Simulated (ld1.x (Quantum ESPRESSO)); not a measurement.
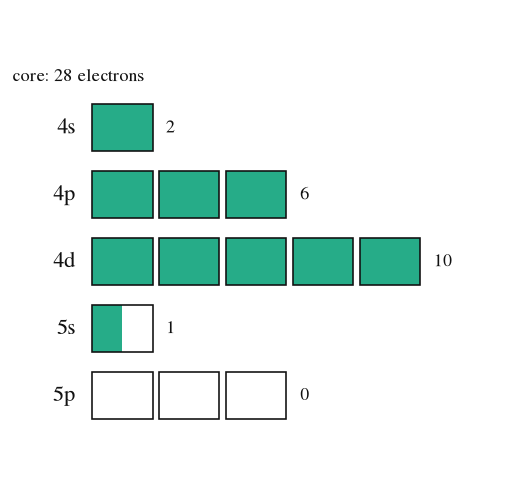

Figure 1. The valence shells of the reference configuration: a box for each of the 2l + 1 orbitals, shaded by the share of the shell that is filled, with the electron count at the right.

# Ag: pseudopotential generation (part 1 of 2)

Silver (Ag, Z = 47), core [Ar] 3d10, reference valence 4s2 4p6 4d10 5s1 5p0, valence charge 19. Computed at this level: PAW potential, PBEsol, scalar-relativistic, made with ld1.x (Quantum ESPRESSO) 7.5.

Log:
```
     Program LD1 v.7.5
     --------------------------- All-electron run ----------------------------

     Ag
     scalar relativistic calculation

     atomic number is 47.00
     dft =PBESOL   lsd =0 sic =0 latt =0  beta=0.20 tr2=1.0E-14
     Exchange-correlation= PBESOL
                           (   1   4  10   8   0   0   0)
     mesh =1237 r(mesh) =  99.46963 a.u. xmin = -7.00 dx = 0.01250
     1 Ry =  13.60569312 eV, c = 137.03599908

     n l     nl                  e(Ry)          e(Ha)          e(eV)
     1 0     1S 1( 2.00)     -1860.7139      -930.3570    -25316.3028
     2 0     2S 1( 2.00)      -273.9810      -136.9905     -3727.7009
     2 1     2P 1( 6.00)      -245.7977      -122.8988     -3344.2476
     3 0     3S 1( 2.00)       -50.2097       -25.1048      -683.1372
     3 1     3P 1( 6.00)       -40.9546       -20.4773      -557.2152
     4 0     4S 1( 2.00)        -6.9800        -3.4900       -94.9679
     4 1     4P 1( 6.00)        -4.3006        -2.1503       -58.5130
     3 2     3D 1(10.00)       -26.3487       -13.1744      -358.4925
     4 2     4D 1(10.00)        -0.5478        -0.2739        -7.4526
     5 0     5S 1( 1.00)        -0.3249        -0.1624        -4.4204
     5 1     5P 1( 0.00)        -0.0491        -0.0246        -0.6684

     final scf error:  4.3E-15 reached in  26 iterations

     Etot =  -10627.010055 Ry,   -5313.505027 Ha, -144587.837622 eV

     Ekin =   11039.570900 Ry,    5519.785450 Ha,  150201.013874 eV
     Encl =  -25693.276698 Ry,  -12846.638349 Ha, -349574.838074 eV
     Eh   =    4319.743760 Ry,    2159.871880 Ha,   58773.107973 eV
     Exc  =    -293.048017 Ry,    -146.524009 Ha,   -3987.121395 eV

     normalization and overlap integrals

     s(1S/1S) =  1.000000  <r> =   0.0311  <r2> =    0.0013  r(max) =   0.0202
     s(2S/2S) =  1.000000  <r> =   0.1350  <r2> =    0.0215  r(max) =   0.1136
     s(2P/2P) =  1.000000  <r> =   0.1177  <r2> =    0.0169  r(max) =   0.0907
     s(3S/3S) =  1.000000  <r> =   0.3688  <r2> =    0.1556  r(max) =   0.3328
     s(3P/3P) =  1.000000  <r> =   0.3678  <r2> =    0.1571  r(max) =   0.3246
     s(4S/4S) =  1.000000  <r> =   0.9118  <r2> =    0.9430  r(max) =   0.8186
     s(4P/4P) =  1.000000  <r> =   1.0010  <r2> =    1.1503  r(max) =   0.8714
     s(3D/3D) =  1.000000  <r> =   0.3459  <r2> =    0.1426  r(max) =   0.2725
     s(4D/4D) =  1.000000  <r> =   1.4189  <r2> =    2.5100  r(max) =   1.0381
     s(5S/5S) =  1.000000  <r> =   3.1342  <r2> =   11.4663  r(max) =   2.4902
     s(5P/5P) =  1.000000  <r> =   5.3545  <r2> =   35.4286  r(max) =   3.7616

     ------------------------ End of All-electron run ------------------------

     --------------------- Generating PAW atomic setup --------------------

      Generating local potential from pseudized AE potential:
      Matching radius rcloc =   1.9000

      Local pseudo, rcloc= 1.915 Estimated cut-off energy=     6.90 Ry

      Computing core charge for nlcc:

       r > 1.11 : true rho core
       r < 1.11 : rho core = a sin(br)/r    a=   0.27  b=   2.62

      Integrated core pseudo-charge :   0.12
      Wfc-us  4S rcutus= 1.822  Estimated cut-off energy=    17.45 Ry
      Wfc-us  5S rcutus= 1.822  Estimated cut-off energy=    35.52 Ry
      Wfc-us  4P rcutus= 2.064  Estimated cut-off energy=    20.89 Ry
      Wfc-us  5P rcutus= 2.064  Estimated cut-off energy=    15.82 Ry
      Wfc-us  4D rcutus= 1.455  Estimated cut-off energy=    54.23 Ry
      Wfc-us  4D rcutus= 1.455  Estimated cut-off energy=    55.60 Ry

     Required augmentation: BESSEL   radius:    0.950000
     Suggested rho cutoff for augmentation: 109.76 Ry

     Estimated PAW energy = -552.095904 Ryd

     The PAW screened D coefficients
    -2.48062     1.82268     0.00000     0.00000     0.00000     0.00000
     1.82268     0.84413     0.00000     0.00000     0.00000     0.00000
     0.00000     0.00000    -3.71788    -0.28290     0.00000     0.00000
     0.00000     0.00000    -0.28290     0.03722     0.00000     0.00000
     0.00000     0.00000     0.00000     0.00000    -2.12090    -1.37299
     0.00000     0.00000     0.00000     0.00000    -1.37299    -0.88846

     The PAW descreened D coefficients (US)
     1.98909    -2.20289     0.00000     0.00000     0.00000     0.00000
    -2.20289    -3.03835     0.00000     0.00000     0.00000     0.00000
     0.00000     0.00000     7.74280     1.50440     0.00000     0.00000
     0.00000     0.00000     1.50440     0.15895     0.00000     0.00000
     0.00000     0.00000     0.00000     0.00000    -0.54319    -0.30850
     0.00000     0.00000     0.00000     0.00000    -0.30850    -0.17089

     ------------------- End of pseudopotential generation -------------------

     --------------------------- All-electron run ----------------------------

     Ag
     scalar relativistic calculation

     atomic number is 47.00
     dft = SLA  PW   PSX  PSC   lsd =0 sic =0 latt =0  beta=0.20 tr2=1.0E-14
     Exchange-correlation=  SLA  PW   PSX  PSC
                           (   1   4  10   8   0   0   0)
     mesh =1237 r(mesh) =  99.46963 a.u. xmin = -7.00 dx = 0.01250
     1 Ry =  13.60569312 eV, c = 137.03599908

     n l     nl                  e(Ry)          e(Ha)          e(eV)
     1 0     1S 1( 2.00)     -1860.7139      -930.3570    -25316.3028
     2 0     2S 1( 2.00)      -273.9810      -136.9905     -3727.7009
     2 1     2P 1( 6.00)      -245.7977      -122.8988     -3344.2476
     3 0     3S 1( 2.00)       -50.2097       -25.1048      -683.1372
     3 1     3P 1( 6.00)       -40.9546       -20.4773      -557.2152
     4 0     4S 1( 2.00)        -6.9800        -3.4900       -94.9679
     4 1     4P 1( 6.00)        -4.3006        -2.1503       -58.5130
     3 2     3D 1(10.00)       -26.3487       -13.1744      -358.4925
     4 2     4D 1(10.00)        -0.5478        -0.2739        -7.4526
     5 0     5S 1( 1.00)        -0.3249        -0.1624        -4.4204
     5 1     5P 1( 0.00)        -0.0491        -0.0246        -0.6684

     final scf error:  4.3E-15 reached in  26 iterations

     Etot =  -10627.010055 Ry,   -5313.505027 Ha, -144587.837622 eV

     Ekin =   11039.570900 Ry,    5519.785450 Ha,  150201.013874 eV
     Encl =  -25693.276698 Ry,  -12846.638349 Ha, -349574.838074 eV
     Eh   =    4319.743760 Ry,    2159.871880 Ha,   58773.107973 eV
     Exc  =    -293.048017 Ry,    -146.524009 Ha,   -3987.121395 eV

     normalization and overlap integrals

     s(1S/1S) =  1.000000  <r> =   0.0311  <r2> =    0.0013  r(max) =   0.0202
     s(2S/2S) =  1.000000  <r> =   0.1350  <r2> =    0.0215  r(max) =   0.1136
     s(2P/2P) =  1.000000  <r> =   0.1177  <r2> =    0.0169  r(max) =   0.0907
     s(3S/3S) =  1.000000  <r> =   0.3688  <r2> =    0.1556  r(max) =   0.3328
     s(3P/3P) =  1.000000  <r> =   0.3678  <r2> =    0.1571  r(max) =   0.3246
     s(4S/4S) =  1.000000  <r> =   0.9118  <r2> =    0.9430  r(max) =   0.8186
     s(4P/4P) =  1.000000  <r> =   1.0010  <r2> =    1.1503  r(max) =   0.8714
     s(3D/3D) =  1.000000  <r> =   0.3459  <r2> =    0.1426  r(max) =   0.2725
     s(4D/4D) =  1.000000  <r> =   1.4189  <r2> =    2.5100  r(max) =   1.0381
     s(5S/5S) =  1.000000  <r> =   3.1342  <r2> =   11.4663  r(max) =   2.4902
     s(5P/5P) =  1.000000  <r> =   5.3545  <r2> =   35.4286  r(max) =   3.7616

     ------------------------ End of All-electron run ------------------------

     Computing logarithmic derivative in   2.23921
     Computing logarithmic derivative in   2.23921
     Computing the partial wave expansion
     R is outside the sphere for l=    0 j= 0.00
     R is outside the sphere for l=    0 j= 0.00
     R is outside the sphere for l=    1 j= 0.00
     R is outside the sphere for l=    1 j= 0.00
     R is outside the sphere for l=    2 j= 0.00
     R is outside the sphere for l=    2 j= 0.00

     ---------------------- Testing the pseudopotential ----------------------

     Ag
     scalar relativistic calculation

     atomic number is 47.00   valence charge is 19.00
     dft = SLA  PW   PSX  PSC   lsd =0 sic =0 latt =0  beta=0.20 tr2=1.0E-14
     mesh =1237 r(mesh) =  99.46963 xmin = -7.00 dx = 0.01250

     n l     nl             e AE (Ry)        e PS (Ry)    De AE-PS (Ry)
     1 0     4S   1( 2.00)       -6.98002       -6.97987       -0.00015
     2 1     4P   1( 6.00)       -4.30063       -4.30040       -0.00023
     3 2     4D   1(10.00)       -0.54776       -0.54770       -0.00006
     2 0     5S   1( 1.00)       -0.32490       -0.32490       -0.00000
     3 1     5P   1( 0.00)       -0.04913       -0.04912       -0.00001

     eps = 2.7E-15  iter = 15

     Etot =  -10627.010055 Ry,   -5313.505027 Ha, -144587.837622 eV
     Etotps =  -552.095857 Ry,    -276.047929 Ha,   -7511.646808 eV

     Ekin =     393.659261 Ry,     196.829631 Ha,    5356.007106 eV
     Encl =    -910.394820 Ry,    -455.197410 Ha,  -12386.552540 eV
     Ehrt =     257.687664 Ry,     128.843832 Ha,    3506.019272 eV
     Ecxc =    -293.047962 Ry,    -146.523981 Ha,   -3987.120645 eV
     (Ecc =      -0.068013 Ry,      -0.034006 Ha,      -0.925361 eV)

     ---------------------- End of pseudopotential test ----------------------
```

Output of the test run (extracts):
```
     ---------------------- Testing the pseudopotential ----------------------

     Ag
     scalar relativistic calculation

     atomic number is 47.00   valence charge is 19.00
     dft =SLA  PW   PSX  PSC   lsd =0 sic =0 latt =0  beta=0.20 tr2=1.0E-14
     mesh =1237 r(mesh) =  99.46963 xmin = -7.00 dx = 0.01250

     n l     nl             e AE (Ry)        e PS (Ry)    De AE-PS (Ry)
     1 0     4S   1( 2.00)       -6.98002       -6.97987       -0.00015
     2 1     4P   1( 6.00)       -4.30063       -4.30040       -0.00023
     3 2     4D   1(10.00)       -0.54776       -0.54770       -0.00006
     2 0     5S   1( 1.00)       -0.32490       -0.32489       -0.00000
     3 1     5P   1( 0.00)       -0.04913       -0.04912       -0.00001

     eps = 6.9E-15  iter = 15

     Etot =  -10627.010055 Ry,   -5313.505027 Ha, -144587.837622 eV
     Etotps =  -552.095854 Ry,    -276.047927 Ha,   -7511.646760 eV

     Ekin =     393.659258 Ry,     196.829629 Ha,    5356.007054 eV
     Encl =    -910.394813 Ry,    -455.197407 Ha,  -12386.552447 eV
     Ehrt =     257.687664 Ry,     128.843832 Ha,    3506.019276 eV
     Ecxc =    -293.047962 Ry,    -146.523981 Ha,   -3987.120643 eV
     (Ecc =      -0.068013 Ry,      -0.034006 Ha,      -0.925361 eV)

     ---------------------- End of pseudopotential test ----------------------

     ---------------------- Testing the pseudopotential ----------------------

     Ag
     scalar relativistic calculation

     atomic number is 47.00   valence charge is 19.00
     dft =SLA  PW   PSX  PSC   lsd =0 sic =0 latt =0  beta=0.20 tr2=1.0E-14
     mesh =1237 r(mesh) =  99.46963 xmin = -7.00 dx = 0.01250

     n l     nl             e AE (Ry)        e PS (Ry)    De AE-PS (Ry)
     1 0     4S   1( 2.00)       -7.58383       -7.58424        0.00041
     2 1     4P   1( 6.00)       -4.90698       -4.90789        0.00091
     3 2     4D   1(10.00)       -1.14970       -1.14978        0.00008
     2 0     5S   1( 0.00)       -0.82558       -0.82546       -0.00013
     3 1     5P   1( 0.00)       -0.45342       -0.45331       -0.00010

     eps = 4.3E-15  iter = 11

     Etot =  -10626.440783 Ry,   -5313.220392 Ha, -144580.092288 eV
     Etotps =  -551.526512 Ry,    -275.763256 Ha,   -7503.900477 eV
     dEtot_ae =       0.569272 Ry
     dEtot_ps =       0.569341 Ry,   Delta E=      -0.000070 Ry

     Ekin =     393.289574 Ry,     196.644787 Ha,    5350.977252 eV
     Encl =    -898.554695 Ry,    -449.277348 Ha,  -12225.459436 eV
     Ehrt =     246.461009 Ry,     123.230505 Ha,    3353.272861 eV
     Ecxc =    -292.722401 Ry,    -146.361200 Ha,   -3982.691155 eV
     (Ecc =      -0.068013 Ry,      -0.034006 Ha,      -0.925361 eV)

     ---------------------- End of pseudopotential test ----------------------

     ---------------------- Testing the pseudopotential ----------------------

     Ag
     scalar relativistic calculation

     atomic number is 47.00   valence charge is 19.00
     dft =SLA  PW   PSX  PSC   lsd =0 sic =0 latt =0  beta=0.20 tr2=1.0E-14
     mesh =1237 r(mesh) =  99.46963 xmin = -7.00 dx = 0.01250

     n l     nl             e AE (Ry)        e PS (Ry)    De AE-PS (Ry)
     1 0     4S   1( 2.00)       -8.63571       -8.63643        0.00072
     2 1     4P   1( 6.00)       -5.94656       -5.94617       -0.00039
     3 2     4D   1( 9.00)       -2.12305       -2.12374        0.00069
     2 0     5S   1( 0.00)       -1.52198       -1.49226       -0.02972  !
     3 1     5P   1( 0.00)       -1.04282       -1.04123       -0.00160

     eps = 8.0E-15  iter = 14

     Etot =  -10624.815478 Ry,   -5312.407739 Ha, -144557.978886 eV
     Etotps =  -549.900751 Ry,    -274.950375 Ha,   -7481.780861 eV
     dEtot_ae =       2.194577 Ry
     dEtot_ps =       2.195103 Ry,   Delta E=      -0.000526 Ry

     Ekin =     390.987067 Ry,     195.493533 Ha,    5319.650046 eV
     Encl =    -877.734708 Ry,    -438.867354 Ha,  -11942.189086 eV
     Ehrt =     228.578473 Ry,     114.289236 Ha,    3109.968553 eV
     Ecxc =    -291.731582 Ry,    -145.865791 Ha,   -3969.210374 eV
     (Ecc =      -0.068013 Ry,      -0.034006 Ha,      -0.925361 eV)

     ---------------------- End of pseudopotential test ----------------------

     ---------------------- Testing the pseudopotential ----------------------

     Ag
     scalar relativistic calculation

     atomic number is 47.00   valence charge is 19.00
     dft =SLA  PW   PSX  PSC   lsd =0 sic =0 latt =0  beta=0.20 tr2=1.0E-14
     mesh =1237 r(mesh) =  99.46963 xmin = -7.00 dx = 0.01250

     n l     nl             e AE (Ry)        e PS (Ry)    De AE-PS (Ry)
     1 0     4S   1( 2.00)       -9.81848       -9.82076        0.00229
     2 1     4P   1( 6.00)       -7.11152       -7.10999       -0.00153
     3 2     4D   1( 8.00)       -3.21369       -3.21635        0.00266
     2 0     5S   1( 0.00)       -2.30154       -2.66294        0.36140  !
     3 1     5P   1( 0.00)       -1.72883       -1.72224       -0.00659  !

     eps = 7.5E-15  iter = 11

     Etot =  -10622.156167 Ry,   -5311.078084 Ha, -144521.797113 eV
     Etotps =  -547.239594 Ry,    -273.619797 Ha,   -7445.573984 eV
     dEtot_ae =       4.853888 Ry
     dEtot_ps =       4.856259 Ry,   Delta E=      -0.002372 Ry

     Ekin =     386.845957 Ry,     193.422978 Ha,    5263.307373 eV
     Encl =    -853.146556 Ry,    -426.573278 Ha,  -11607.650235 eV
     Ehrt =     209.592048 Ry,     104.796024 Ha,    2851.645087 eV
     Ecxc =    -290.531043 Ry,    -145.265521 Ha,   -3952.876210 eV
     (Ecc =      -0.068013 Ry,      -0.034006 Ha,      -0.925361 eV)

     ---------------------- End of pseudopotential test ----------------------
```

(Continued in part 2.) Outcome of the run: generated, but the overlap operator is not positive, so unusable.

The calculation behind this took 1.8 s of wall time on one thread (processor not recorded).
